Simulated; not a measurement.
# BClFGeH: what the fields show

Input

```
crystal:
  periodic: [false, false, false]
  atoms:
    - {symbol: B, position_ang: [-0.075728, 2.208834, -0.865435]}
    - {symbol: Cl, position_ang: [-1.582652, 2.744044, -1.645006]}
    - {symbol: F, position_ang: [0.931110, 1.899187, -1.662399]}
    - {symbol: Ge, position_ang: [-0.139481, 2.272444, 1.230235]}
    - {symbol: H, position_ang: [-0.706779, 0.782444, 1.204924]}
basis:
  gaussian:
    orbitals: def2-TZVPD
hamiltonian:
  xc: pbe0
output: {forces: true, orbitals: {seedname: orbitals}}
```

Command:

```sh
dft run input.yaml --threads 1 --pin off --max-ram 2610MiB --events-out events.jsonl --progress --plain --runs-dir runs
```

Geometry: PBE0-D3(BJ)/pcseg-1.

Method: isolated molecule in a Gaussian basis; Kohn-Sham density functional theory, functional PBE0.

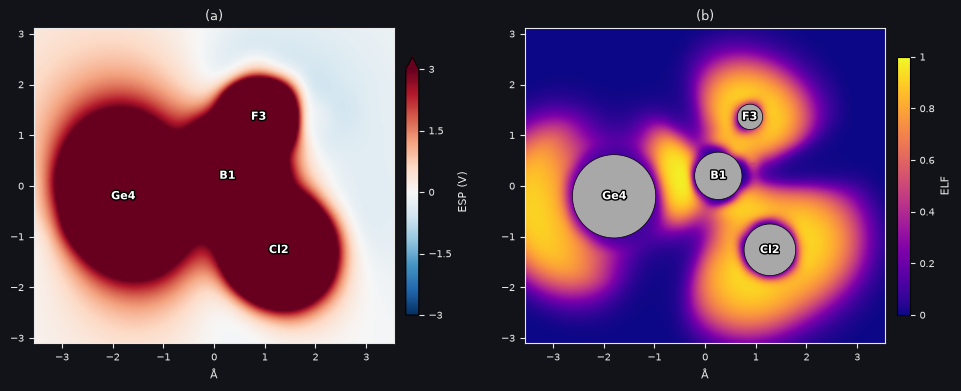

Figure 1. (a) electrostatic potential; (b) ELF on the plane of atoms Cl2, B1 and F3. Grey discs cover the atomic cores in the ELF map.

**What do the fields say about this system?**

- Atoms in the plane: B, Cl, F and Ge.
- B–F (1.32 Å): the ELF peaks at about 0.85 between the atoms: a shared but strongly polarised pair.
- B–Cl (1.78 Å): the ELF peaks at about 0.90 between the atoms; a polar covalent bond.
- Ge–B (2.10 Å): the ELF peaks at about 1 in the valence shell of B, 0.8 Å from its nucleus, and is about 0.85 at the midpoint.
- The ELF also peaks beside Cl2 and F3, away from the bonds: lone-pair regions.
- In this plane, outside the dense part of the molecule, the potential is most negative (−0.6 V) near F3.

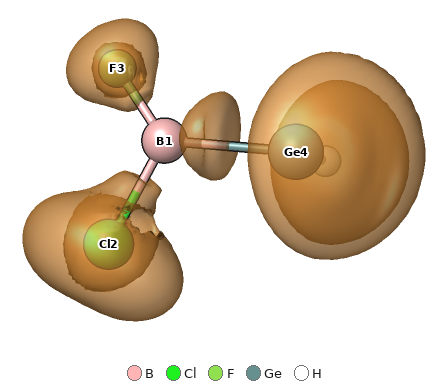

Figure 2. Isosurface of the ELF at 0.8 (orange), seen at a tilt. Core shells and regions of very low density are left out.

**Where are the electrons localised?**

The surface consists of one region around a hydrogen nucleus, one lobe of the valence shell of B pointing towards Ge (polar bonds), one region on Cl in which the atom's valence shell and bonds are merged, one region on F in which the atom's valence shell and bonds are merged and one lobe on Ge, pointing away from the bonds (lone pairs).

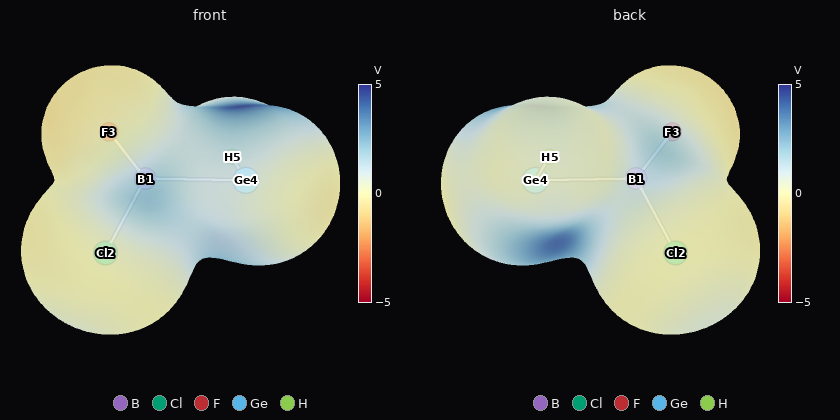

Figure 3. The electrostatic potential painted on the density surface at 0.004 e/bohr³, seen from the front and from behind; the colour scale runs from red (negative) to blue (positive).

**Describe the electrostatic potential map.**

The most negative region (about −0.5 V, or −12 kcal/mol for a unit charge) lies over F3, the most positive (about +4.3 V, or +99 kcal/mol for a unit charge) over Ge4. Cl2 shows a σ-hole: about +0.6 V, or +14 kcal/mol for a unit charge at the tip opposite its bond, against about 0.0 V on its flanks.

**How polar is the molecule by this calculation?**

Its dipole moment is 0.99 D.

Time and hardware: the run behind this (5 atoms in its input) needed 23 s on one thread of AMD EPYC (Zen 3). The host was shared, so the time is rough. The program was a development build.
